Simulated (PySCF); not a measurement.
## Run report: CH3Cl3STi, geometry relaxation (part 1 of 2)

System: CH3Cl3STi (Ti(SMe)Cl3), SMILES C[S][Ti]([Cl])([Cl])[Cl].
Method: PBE0-D3(BJ)/def2-SVP geometry optimisation, gas phase (PySCF 2.14.0).

The run did not end well. It belongs to a series of runs on one base structure; here: one ligand: Cl to SMe.

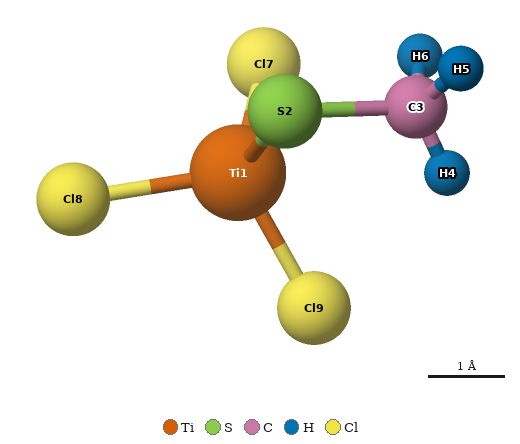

The starting structure (ball-and-stick view, seen at a tilt; atoms are numbered from 1 in the order of the input). Sticks mark near contacts. Bond lengths as drawn: Cl–Ti 2.06 to 2.20 Å, C–H 0.99 to 1.13 Å, C–S 1.81 Å and S–Ti 2.26 Å.

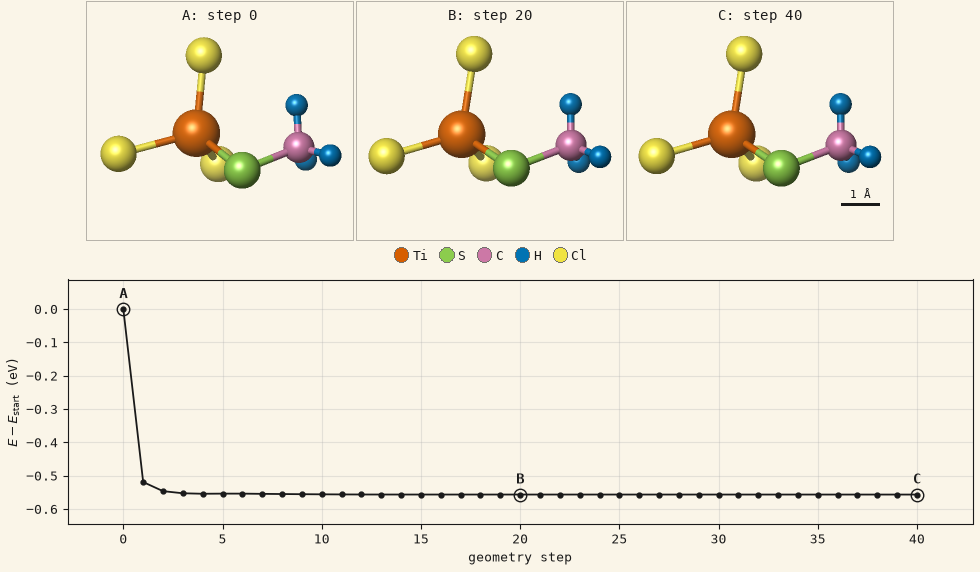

Frames of the relaxation (ball-and-stick view, seen at a tilt) above the curves, on which the letters mark them (steps are counted from 0).

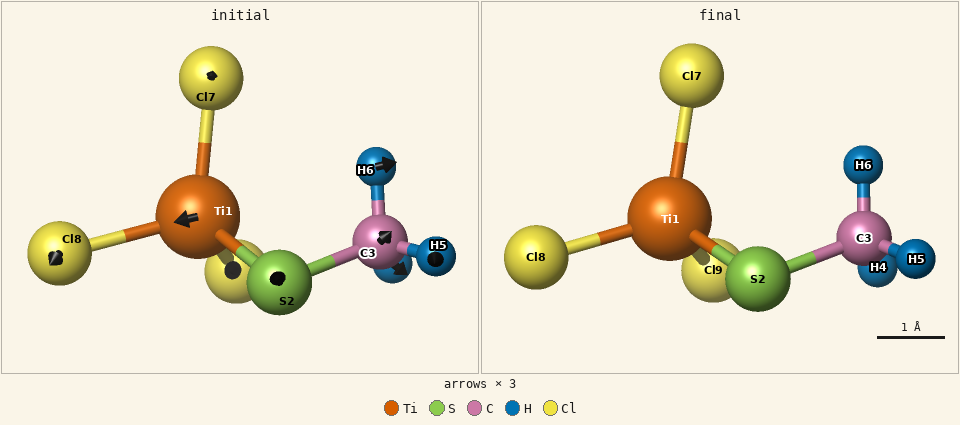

Before (left) and after (right) the relaxation, at one scale (ball-and-stick view, seen at a tilt). The black arrows give the displacements, magnified 3 times. The relaxation stopped without meeting its thresholds, so the last structure isn't shown to be converged. The largest moves after the best rigid fit, 0.13 Å, are those of Ti1 and Cl9. Largest moves by element: Ti 0.13 Å, Cl 0.13 Å, H 0.11 Å, S 0.10 Å, C 0.09 Å. Among the contacts that change: Ti1–Cl9 2.062 → 2.175 Å, C3–H4 0.992 → 1.099 Å, Ti1–Cl7 2.093 → 2.176 Å, Ti1–Cl8 2.202 → 2.156 Å. Among the angles that change: Ti1–S2–C3 89.9° → 98.1°, S2–C3–H4 116.3° → 110.2°, Cl7–Ti1–Cl9 114.6° → 109.8°. After 40 geometry steps the energy has fallen by 0.556 eV. The largest force component goes from 4 to 0.028 eV/Å. (Atoms are counted from 1 in the order of the input.)

The input and output of the run follow.

### The input
```
{"job": {"xc": "PBE0", "basis": "def2-SVP", "d3": "d3bj", "grid": 1, "maxiter": 40, "shake": 0.03, "kind": "geom"}, "charge": 0, "multiplicity": 1}
Ti    -0.301550     0.713200    -1.136650
S     -0.530780     0.847550     1.110410
C      0.274980    -0.763000     1.285310
H     -0.186540    -1.533860     0.863940
H      0.447230    -0.949390     2.347270
H      1.303410    -0.694380     0.821700
Cl     1.723870     0.744100    -1.663410
Cl    -1.276170     2.534790    -1.899990
Cl    -1.321710    -0.968450    -1.754250
```

The first line tells a small driver script what to run in PySCF; the rest is the geometry in Å.

Run as:
```bash
OMP_NUM_THREADS=1 python <driver script> task.json out
```

### Output
```
step   0  E = -2666.86680007  max force = 0.078005
step   1  E = -2666.88586235  max force = 0.015425
step   2  E = -2666.88686671  max force = 0.004150
step   3  E = -2666.88709996  max force = 0.002041
step   4  E = -2666.88715515  max force = 0.002224
step   5  E = -2666.88713981  max force = 0.002317
step   6  E = -2666.88714036  max force = 0.001496
step   7  E = -2666.88716502  max force = 0.001310
step   8  E = -2666.88718479  max force = 0.001157
step   9  E = -2666.88720204  max force = 0.001004
step  10  E = -2666.88721639  max force = 0.000886
step  11  E = -2666.88722765  max force = 0.000767
step  12  E = -2666.88723563  max force = 0.000670
step  13  E = -2666.88723867  max force = 0.000636
step  14  E = -2666.88723990  max force = 0.000621
step  15  E = -2666.88724046  max force = 0.000613
step  16  E = -2666.88724071  max force = 0.000607
step  17  E = -2666.88724083  max force = 0.000606
step  18  E = -2666.88724094  max force = 0.000605
step  19  E = -2666.88724105  max force = 0.000602
step  20  E = -2666.88724115  max force = 0.000601
step  21  E = -2666.88724125  max force = 0.000598
step  22  E = -2666.88724134  max force = 0.000596
step  23  E = -2666.88724144  max force = 0.000593
step  24  E = -2666.88724153  max force = 0.000592
step  25  E = -2666.88724162  max force = 0.000589
step  26  E = -2666.88724170  max force = 0.000587
step  27  E = -2666.88724178  max force = 0.000584
step  28  E = -2666.88724186  max force = 0.000582
step  29  E = -2666.88724194  max force = 0.000578
step  30  E = -2666.88724201  max force = 0.000576
step  31  E = -2666.88724208  max force = 0.000573
step  32  E = -2666.88724215  max force = 0.000571
step  33  E = -2666.88724222  max force = 0.000568
step  34  E = -2666.88724228  max force = 0.000565
step  35  E = -2666.88724234  max force = 0.000562
step  36  E = -2666.88724240  max force = 0.000560
step  37  E = -2666.88724245  max force = 0.000556
step  38  E = -2666.88724250  max force = 0.000554
step  39  E = -2666.88724256  max force = 0.000550
step  40  E = -2666.88724260  max force = 0.000547
optimisation not converged
```

### Trajectory as extended XYZ (Å, eV, eV/Å), 41 frames, from step=0 to step=40
```
9
Properties=species:S:1:pos:R:3:forces:R:3 step=0 energy=-72569.14196
Ti   -0.3015    0.7132   -1.1366   -1.0226   2.8598   1.1896
S    -0.5308    0.8476    1.1104   -0.2617   0.1074  -0.5275
C     0.2750   -0.7630    1.2853    4.0112   3.5465   1.5961
H    -0.1865   -1.5339    0.8639   -2.7115  -3.6742  -1.9912
H     0.4472   -0.9494    2.3473   -0.1069  -0.0338   0.2844
H     1.3034   -0.6944    0.8217   -0.7256  -0.1390   0.4374
Cl    1.7239    0.7441   -1.6634    1.6127  -0.1288  -0.4043
Cl   -1.2762    2.5348   -1.9000    0.2657  -0.5268   0.1842
Cl   -1.3217   -0.9685   -1.7543   -1.0613  -2.0110  -0.7689
9
Properties=species:S:1:pos:R:3:forces:R:3 step=1 energy=-72569.66067
Ti   -0.3258    0.7581   -1.1776   -0.2932   0.7932   0.2704
S    -0.5013    0.8558    1.0599    0.0855  -0.1611  -0.3180
C     0.3258   -0.7551    1.3314    0.3526  -0.0171   0.2145
H    -0.2577   -1.5922    0.9298   -0.1191   0.0133  -0.0076
H     0.4478   -0.8791    2.4172   -0.1347   0.0186   0.0255
H     1.3399   -0.7701    0.9013   -0.0936   0.0768  -0.0915
Cl    1.7592    0.7827   -1.7384    0.2557  -0.1082  -0.0381
Cl   -1.3133    2.5454   -1.9092    0.0917  -0.1760   0.0822
Cl   -1.3418   -1.0149   -1.8400   -0.1448  -0.4396  -0.1373
9
Properties=species:S:1:pos:R:3:forces:R:3 step=2 energy=-72569.68800
Ti   -0.3405    0.7633   -1.1939   -0.0738   0.2134   0.0123
S    -0.5008    0.8477    1.0302    0.0461  -0.0572  -0.1051
C     0.3413   -0.7458    1.3476   -0.0019  -0.0996   0.1254
H    -0.2571   -1.5859    0.9617    0.0463   0.0848   0.0295
H     0.4411   -0.8419    2.4389   -0.0334   0.0183  -0.0217
H     1.3473   -0.7593    0.9057   -0.0133   0.0218  -0.0403
Cl    1.7623    0.7508   -1.7401    0.0446  -0.0685   0.0115
Cl   -1.3172    2.5435   -1.9162   -0.0135   0.0155   0.0049
Cl   -1.3436   -1.0419   -1.8597   -0.0011  -0.1286  -0.0165
9
Properties=species:S:1:pos:R:3:forces:R:3 step=3 energy=-72569.69435
Ti   -0.3529    0.7635   -1.2200    0.0149  -0.0563  -0.0829
S    -0.5019    0.8440    0.9991    0.0302  -0.0346  -0.0014
C     0.3496   -0.7342    1.3690   -0.1050  -0.0430   0.0193
H    -0.2468   -1.5822    0.9985    0.0587   0.0635   0.0187
H     0.4345   -0.7998    2.4627    0.0121   0.0184  -0.0042
H     1.3533   -0.7490    0.9236    0.0115   0.0018  -0.0004
Cl    1.7605    0.7136   -1.7459   -0.0487  -0.0310   0.0269
Cl   -1.3265    2.5447   -1.9405   -0.0293   0.0456  -0.0156
Cl   -1.3371   -1.0700   -1.8722    0.0555   0.0357   0.0396
9
Properties=species:S:1:pos:R:3:forces:R:3 step=4 energy=-72569.69585
Ti   -0.3578    0.7557   -1.2434    0.0277  -0.1144  -0.0748
S    -0.5038    0.8475    0.9740    0.0080  -0.0062   0.0267
C     0.3498   -0.7183    1.3853   -0.0796   0.0120  -0.0263
H    -0.2401   -1.5732    1.0252    0.0265   0.0190   0.0082
H     0.4259   -0.7595    2.4803    0.0175   0.0121   0.0047
H     1.3548   -0.7359    0.9429    0.0138  -0.0035   0.0174
Cl    1.7601    0.6785   -1.7474   -0.0493  -0.0081   0.0196
Cl   -1.3327    2.5351   -1.9748   -0.0129   0.0166  -0.0188
Cl   -1.3234   -1.0994   -1.8676    0.0484   0.0723   0.0432
9
Properties=species:S:1:pos:R:3:forces:R:3 step=5 energy=-72569.69543
Ti   -0.3577    0.7288   -1.2821    0.0283  -0.1191  -0.0177
S    -0.5108    0.8654    0.9311   -0.0284   0.0450   0.0440
C     0.3417   -0.6787    1.4101    0.0008   0.0692  -0.0648
H    -0.2347   -1.5463    1.0661   -0.0271  -0.0427  -0.0022
H     0.4032   -0.6817    2.5062    0.0075   0.0061   0.0170
H     1.3523   -0.7034    0.9800    0.0078  -0.0019   0.0302
Cl    1.7661    0.6111   -1.7410   -0.0127   0.0156  -0.0008
Cl   -1.3331    2.4949   -2.0572    0.0191  -0.0409  -0.0224
Cl   -1.2942   -1.1596   -1.8388    0.0046   0.0687   0.0167
9
Properties=species:S:1:pos:R:3:forces:R:3 step=6 energy=-72569.69545
Ti   -0.3518    0.7060   -1.2990    0.0132  -0.0581   0.0290
S    -0.5195    0.8818    0.9107   -0.0404   0.0629   0.0280
C     0.3325   -0.6512    1.4202    0.0613   0.0769  -0.0552
H    -0.2347   -1.5265    1.0830   -0.0506  -0.0609  -0.0051
H     0.3868   -0.6382    2.5166   -0.0076   0.0063   0.0186
H     1.3477   -0.6784    1.0002   -0.0032   0.0034   0.0271
Cl    1.7746    0.5705   -1.7286    0.0254   0.0176  -0.0162
Cl   -1.3218    2.4593   -2.1136    0.0356  -0.0722  -0.0153
Cl   -1.2810   -1.1928   -1.8151   -0.0338   0.0241  -0.0109
9
Properties=species:S:1:pos:R:3:forces:R:3 step=7 energy=-72569.69612
Ti   -0.3502    0.7029   -1.2967    0.0136  -0.0412   0.0306
S    -0.5215    0.8852    0.9124   -0.0382   0.0606   0.0220
C     0.3312   -0.6485    1.4186    0.0522   0.0527  -0.0472
H    -0.2362   -1.5242    1.0805   -0.0379  -0.0406   0.0023
H     0.3866   -0.6375    2.5152   -0.0100   0.0073   0.0136
H     1.3465   -0.6751    0.9986   -0.0034   0.0044   0.0242
Cl    1.7765    0.5688   -1.7250    0.0299   0.0147  -0.0170
Cl   -1.3184    2.4528   -2.1185    0.0327  -0.0674  -0.0153
Cl   -1.2818   -1.1940   -1.8109   -0.0388   0.0094  -0.0131
9
Properties=species:S:1:pos:R:3:forces:R:3 step=8 energy=-72569.69666
Ti   -0.3487    0.7002   -1.2944    0.0181  -0.0399   0.0271
S    -0.5232    0.8884    0.9140   -0.0352   0.0565   0.0182
C     0.3304   -0.6459    1.4175    0.0353   0.0302  -0.0442
H    -0.2375   -1.5221    1.0787   -0.0233  -0.0190   0.0100
H     0.3864   -0.6367    2.5142   -0.0106   0.0084   0.0103
H     1.3455   -0.6720    0.9974   -0.0012   0.0048   0.0218
Cl    1.7784    0.5675   -1.7224    0.0266   0.0125  -0.0157
Cl   -1.3154    2.4467   -2.1228    0.0285  -0.0595  -0.0160
Cl   -1.2832   -1.1954   -1.8078   -0.0381   0.0060  -0.0113
9
Properties=species:S:1:pos:R:3:forces:R:3 step=9 energy=-72569.69713
Ti   -0.3470    0.6970   -1.2923    0.0216  -0.0400   0.0226
S    -0.5250    0.8918    0.9153   -0.0314   0.0513   0.0142
C     0.3294   -0.6431    1.4166    0.0236   0.0153  -0.0404
H    -0.2387   -1.5195    1.0773   -0.0136  -0.0044   0.0145
H     0.3857   -0.6352    2.5134   -0.0107   0.0096   0.0083
H     1.3445   -0.6687    0.9966   -0.0001   0.0052   0.0198
Cl    1.7807    0.5658   -1.7201    0.0222   0.0100  -0.0140
Cl   -1.3120    2.4398   -2.1277    0.0243  -0.0516  -0.0163
Cl   -1.2849   -1.1972   -1.8048   -0.0359   0.0046  -0.0086
9
Properties=species:S:1:pos:R:3:forces:R:3 step=10 energy=-72569.69752
Ti   -0.3450    0.6932   -1.2905    0.0236  -0.0394   0.0179
S    -0.5269    0.8955    0.9162   -0.0271   0.0455   0.0101
C     0.3282   -0.6399    1.4160    0.0162   0.0069  -0.0351
H    -0.2398   -1.5166    1.0764   -0.0080   0.0038   0.0162
H     0.3846   -0.6331    2.5128   -0.0106   0.0108   0.0070
H     1.3434   -0.6651    0.9963    0.0006   0.0057   0.0181
Cl    1.7833    0.5636   -1.7180    0.0181   0.0070  -0.0123
Cl   -1.3083    2.4322   -2.1333    0.0204  -0.0439  -0.0163
Cl   -1.2869   -1.1993   -1.8016   -0.0331   0.0035  -0.0056
9
Properties=species:S:1:pos:R:3:forces:R:3 step=11 energy=-72569.69782
Ti   -0.3426    0.6888   -1.2890    0.0239  -0.0377   0.0133
S    -0.5288    0.8995    0.9165   -0.0224   0.0394   0.0059
C     0.3269   -0.6361    1.4157    0.0118   0.0032  -0.0287
H    -0.2408   -1.5131    1.0761   -0.0053   0.0077   0.0160
H     0.3830   -0.6298    2.5125   -0.0102   0.0119   0.0062
H     1.3424   -0.6610    0.9967    0.0008   0.0061   0.0164
Cl    1.7862    0.5607   -1.7161    0.0144   0.0035  -0.0107
Cl   -1.3043    2.4237   -2.1398    0.0169  -0.0366  -0.0159
Cl   -1.2892   -1.2021   -1.7982   -0.0299   0.0025  -0.0026
9
Properties=species:S:1:pos:R:3:forces:R:3 step=12 energy=-72569.69804
Ti   -0.3399    0.6836   -1.2882    0.0224  -0.0345   0.0091
S    -0.5309    0.9038    0.9160   -0.0173   0.0332   0.0019
C     0.3255   -0.6316    1.4157    0.0092   0.0023  -0.0219
H    -0.2418   -1.5092    1.0764   -0.0042   0.0091   0.0146
H     0.3807   -0.6252    2.5126   -0.0097   0.0127   0.0056
H     1.3414   -0.6563    0.9979    0.0008   0.0063   0.0147
Cl    1.7894    0.5568   -1.7147    0.0114  -0.0005  -0.0092
Cl   -1.2998    2.4141   -2.1473    0.0139  -0.0299  -0.0152
Cl   -1.2918   -1.2055   -1.7942   -0.0266   0.0013   0.0003
9
Properties=species:S:1:pos:R:3:forces:R:3 step=13 energy=-72569.69812
Ti   -0.3383    0.6804   -1.2880    0.0209  -0.0327   0.0068
S    -0.5319    0.9063    0.9153   -0.0143   0.0298   0.0000
C     0.3246   -0.6289    1.4159    0.0081   0.0030  -0.0182
H    -0.2423   -1.5068    1.0770   -0.0040   0.0089   0.0134
H     0.3792   -0.6221    2.5129   -0.0092   0.0129   0.0054
H     1.3409   -0.6536    0.9990    0.0009   0.0062   0.0138
Cl    1.7913    0.5543   -1.7142    0.0098  -0.0028  -0.0084
Cl   -1.2973    2.4087   -2.1517    0.0124  -0.0264  -0.0148
Cl   -1.2935   -1.2076   -1.7919   -0.0245   0.0010   0.0020
9
Properties=species:S:1:pos:R:3:forces:R:3 step=14 energy=-72569.69816
Ti   -0.3375    0.6788   -1.2880    0.0199  -0.0319   0.0057
S    -0.5324    0.9076    0.9148   -0.0127   0.0279  -0.0009
C     0.3242   -0.6275    1.4161    0.0077   0.0038  -0.0164
H    -0.2425   -1.5056    1.0774   -0.0041   0.0086   0.0127
H     0.3783   -0.6204    2.5130   -0.0090   0.0130   0.0052
H     1.3407   -0.6522    0.9997    0.0008   0.0062   0.0134
Cl    1.7923    0.5529   -1.7140    0.0089  -0.0040  -0.0079
Cl   -1.2960    2.4059   -2.1539    0.0117  -0.0246  -0.0147
Cl   -1.2943   -1.2087   -1.7907   -0.0232   0.0011   0.0028
9
Properties=species:S:1:pos:R:3:forces:R:3 step=15 energy=-72569.69817
Ti   -0.3370    0.6779   -1.2881    0.0193  -0.0315   0.0051
S    -0.5327    0.9082    0.9146   -0.0119   0.0272  -0.0012
C     0.3240   -0.6268    1.4162    0.0076   0.0043  -0.0156
H    -0.2426   -1.5050    1.0776   -0.0042   0.0082   0.0123
H     0.3779   -0.6195    2.5132   -0.0088   0.0130   0.0053
H     1.3406   -0.6515    1.0000    0.0008   0.0061   0.0132
Cl    1.7928    0.5521   -1.7140    0.0084  -0.0046  -0.0077
Cl   -1.2954    2.4045   -2.1550    0.0114  -0.0239  -0.0146
Cl   -1.2948   -1.2093   -1.7901   -0.0226   0.0012   0.0032
9
Properties=species:S:1:pos:R:3:forces:R:3 step=16 energy=-72569.69818
Ti   -0.3368    0.6775   -1.2881    0.0190  -0.0312   0.0046
S    -0.5328    0.9085    0.9144   -0.0116   0.0268  -0.0013
C     0.3239   -0.6264    1.4163    0.0075   0.0045  -0.0152
H    -0.2427   -1.5047    1.0777   -0.0043   0.0081   0.0120
H     0.3777   -0.6190    2.5132   -0.0087   0.0130   0.0054
H     1.3405   -0.6512    1.0002    0.0009   0.0061   0.0130
Cl    1.7931    0.5517   -1.7140    0.0082  -0.0049  -0.0076
Cl   -1.2950    2.4038   -2.1556    0.0113  -0.0236  -0.0144
Cl   -1.2950   -1.2096   -1.7898   -0.0223   0.0012   0.0034
9
Properties=species:S:1:pos:R:3:forces:R:3 step=17 energy=-72569.69818
Ti   -0.3367    0.6773   -1.2881    0.0189  -0.0312   0.0045
S    -0.5329    0.9087    0.9144   -0.0114   0.0266  -0.0014
C     0.3238   -0.6263    1.4163    0.0075   0.0046  -0.0150
H    -0.2427   -1.5045    1.0778   -0.0043   0.0080   0.0120
H     0.3775   -0.6188    2.5133   -0.0087   0.0130   0.0054
H     1.3405   -0.6510    1.0003    0.0009   0.0061   0.0130
Cl    1.7932    0.5516   -1.7140    0.0081  -0.0051  -0.0075
Cl   -1.2949    2.4034   -2.1559    0.0112  -0.0234  -0.0145
Cl   -1.2952   -1.2097   -1.7897   -0.0221   0.0013   0.0035
```

Timing: the PBE0-D3(BJ)/def2-SVP geometry optimisation behind this (9 atoms in its input) lasted 13 min of wall time on one thread of AMD EPYC, with a peak memory of 0.51 GiB. The host was shared, so the time is rough.
